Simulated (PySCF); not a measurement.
**C5H9FO (SMILES CC(C)CC(=O)F): density, localisation and related maps**

| atom | x (Å) | y (Å) | z (Å) |
| --- | --- | --- | --- |
| C | -0.9845 | -0.1036 | 1.1906 |
| C | -0.3189 | 0.2785 | -0.1761 |
| C | -1.2758 | 0.0828 | -1.3848 |
| C | 1.0212 | -0.4384 | -0.3083 |
| C | 2.0941 | 0.0726 | 0.6667 |
| O | 2.7727 | -0.3515 | 1.6006 |
| F | 2.1286 | 1.4778 | 0.5121 |
| H | -1.8937 | 0.4778 | 1.4335 |
| H | -1.0718 | -1.1917 | 1.2030 |
| H | -0.3882 | 0.1400 | 2.1122 |
| H | -0.2600 | 1.3793 | -0.1986 |
| H | -1.7116 | -1.0006 | -1.3243 |
| H | -2.1244 | 0.8104 | -1.3924 |
| H | -0.6663 | 0.2053 | -2.3840 |
| H | 0.9067 | -1.5479 | -0.2591 |
| H | 1.3866 | -0.3200 | -1.3317 |

Geometry: GFN2-xTB, normal-mode sample at 300 K.

Level of theory: PBE0/pcSseg-1, SCF density, gas phase, non-relativistic (PySCF).

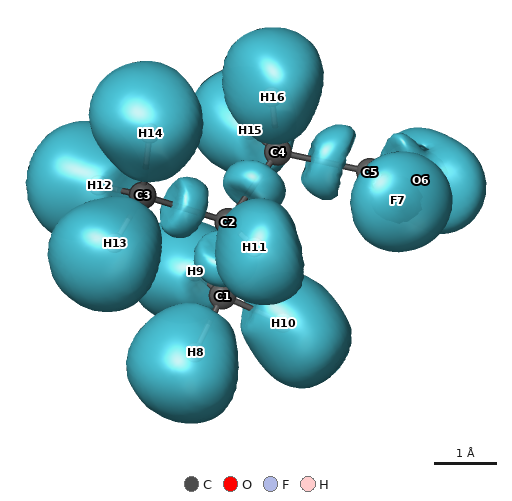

Figure 1. Isosurface of the electron localisation function at 0.75 (cyan), seen at a tilt. Only the valence region is drawn (cores and ρ < 0.01 e/Å³ removed).

> What do the ELF domains correspond to?

The ELF exceeds this value in four regions between bonded C–C atoms (shared pairs), nine regions around hydrogen nuclei, one region on F in which the atom's valence shell and bonds are merged and one region on O in which the atom's valence shell and bonds are merged.


C–O (1.23 Å): the ELF peaks at about 0.85 between the atoms; a short, strongly polar bond. C–F (1.41 Å): the ELF peaks at about 0.80 between the atoms (a shared but strongly polarised pair).

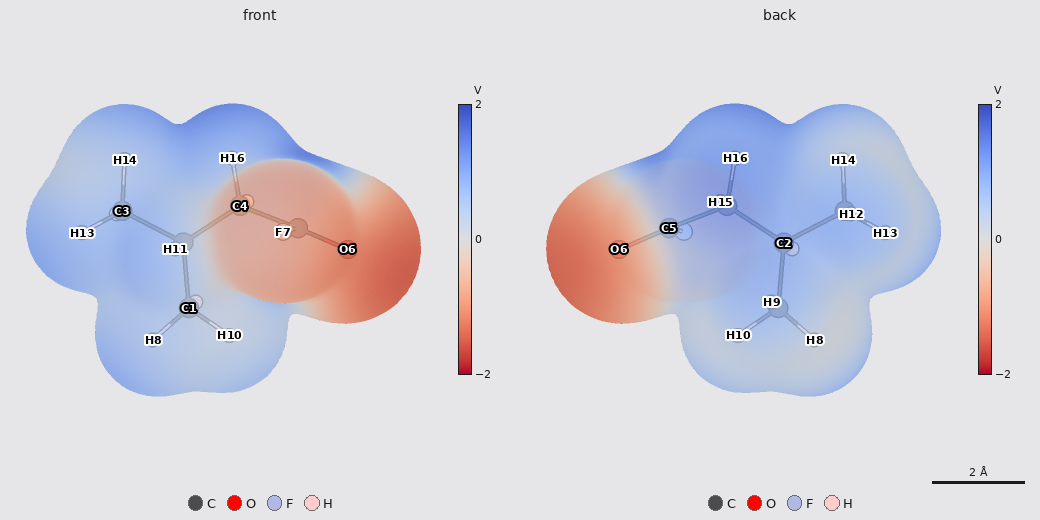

Figure 2. The electrostatic potential painted on the density surface at 0.002 e/bohr³, seen from the front and from behind; the colour scale runs from red (negative) to blue (positive).

> Where is the surface potential most negative and most positive?

The most negative region (about −1.5 V) lies over O6, the most positive (about +1.3 V) over C5 and H16. O6 is a likely acceptor of a hydrogen bond.

> What dipole moment does the calculation give?

Its dipole moment is 3.47 D.

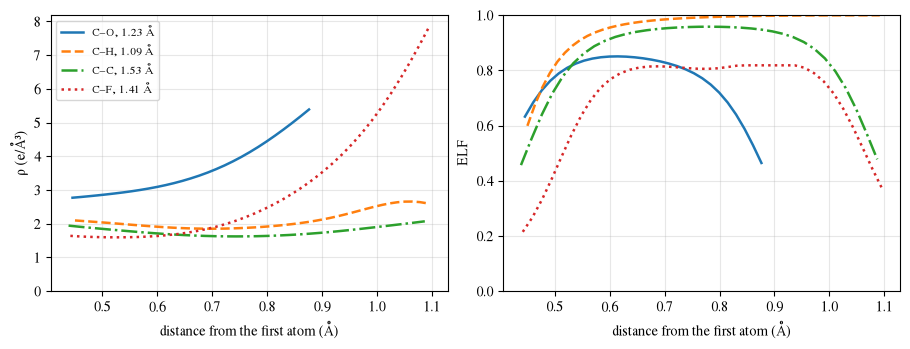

Figure 3. Total electron density and ELF along straight lines between neighbouring atoms. The curves leave out the atomic cores.

> What kind of bonding do the profiles show?

C–O (1.23 Å): ρ at the midpoint is about 3.1 e/Å³; the ELF peaks at about 0.85 between the atoms; a short, strongly polar bond.
C–H (1.09 Å): the density is about 2 e/Å³ at the midpoint; the ELF climbs to about 1 towards the hydrogen, as it does in any bond to H: an ordinary covalent bond to hydrogen.
C–C (1.53 Å): the density is about 1.6 e/Å³ at the midpoint; the ELF peaks at about 0.95 between the atoms (a shared electron pair).
C–F (1.41 Å): ρ at the midpoint is about 1.9 e/Å³, with its minimum of 1.6 e/Å³ about 0.5 Å from C; the ELF peaks at about 0.80 between the atoms (a polar covalent bond).

Cost: the PBE0/pcSseg-1 NMR shielding run behind this (16 atoms in its input) needed 23 s on one thread of Arm Neoverse V2, with a peak memory of 0.75 GiB. The host was shared with other jobs.
